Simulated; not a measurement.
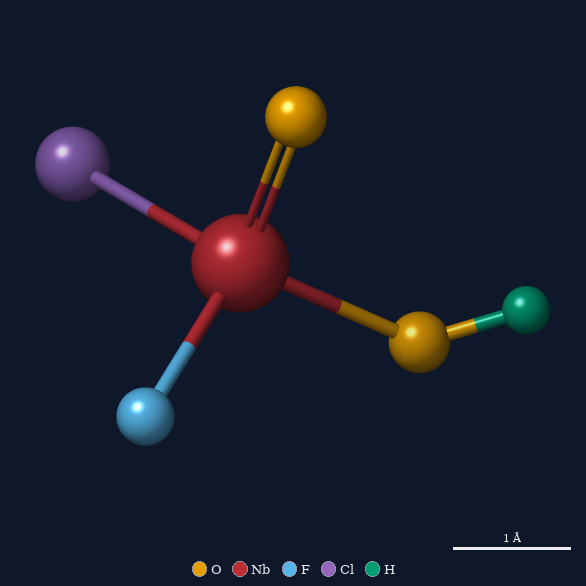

Starting geometry of the run.

The calculation was set up as follows.

```yaml
crystal:
  periodic: [false, false, false]
  atoms:
    - {symbol: O, position_ang: [-1.513086, -0.185664, 0.894745]}
    - {symbol: Nb, position_ang: [-0.314607, 0.041754, -0.266599]}
    - {symbol: O, position_ang: [1.329411, -0.396988, 0.519096]}
    - {symbol: F, position_ang: [-0.669562, -1.089936, -1.703366]}
    - {symbol: Cl, position_ang: [-0.326389, 2.247885, -0.902095]}
    - {symbol: H, position_ang: [1.536233, -0.681052, 1.412120]}
basis:
  gaussian: {orbitals: def2-SVP}
hamiltonian: {xc: {name: r2SCAN}}
md: {timestep: 0.5 fs, n_steps: 30, ensemble: nve, temperature: 1500, initial_velocities: maxwell_boltzmann, seed: 69}
```

Command:

```sh
dft run in.yaml --threads 2 --pin off --events-out ev --progress --plain --max-ram 32768MiB --backend cpu
```

Output (its end):

```
mean field -20894.94859911 eV, -767.8751979124 hartree, gradient 1.4e-5 eV, S^2 0.000000; 1 other end points of the search recorded, 0 dependent functions left out
the calculation of the forces begins
reference -20894.94862565 eV, -767.8751988878 hartree; 28, 28 occupied and 68, 68 virtual orbitals, 964 factors
md step    30: t =    15.00 fs  T =   692.5 K  F+E_penalty+E_count = -20894.94859911 eV  E_kin = 0.358045 eV  conserved = -20894.59055398 eV  (32 SCF iters)
Total energy: -20894.94862565 eV, -767.8751988878 hartree
Atom 0 at    -1.576977    -0.254202     0.865798 Å, force     1.287785     0.398174    -1.214887 eV/Å
Atom 1 at    -0.327327     0.016952    -0.296458 Å, force     1.636432     0.521329     3.675974 eV/Å
Atom 2 at     1.446321    -0.231831     0.620145 Å, force    -2.447428     0.192237    -1.815676 eV/Å
Atom 3 at    -0.781811    -1.116878    -1.663017 Å, force     0.006892    -0.499580    -0.779993 eV/Å
Atom 4 at    -0.268987     2.283886    -0.874637 Å, force    -0.207971    -0.585188     0.015608 eV/Å
Atom 5 at     1.963946    -0.686955     1.293685 Å, force    -0.275711    -0.026972     0.118974 eV/Å
Dipole moment:     0.461949    -0.271142     0.044558 e Å
```

Self-consistency was reached.

The calculation behind this (6 atoms in its input) needed 93 s of wall time on 2 threads of AMD EPYC 7R13. The host was shared, and the program was a development build.
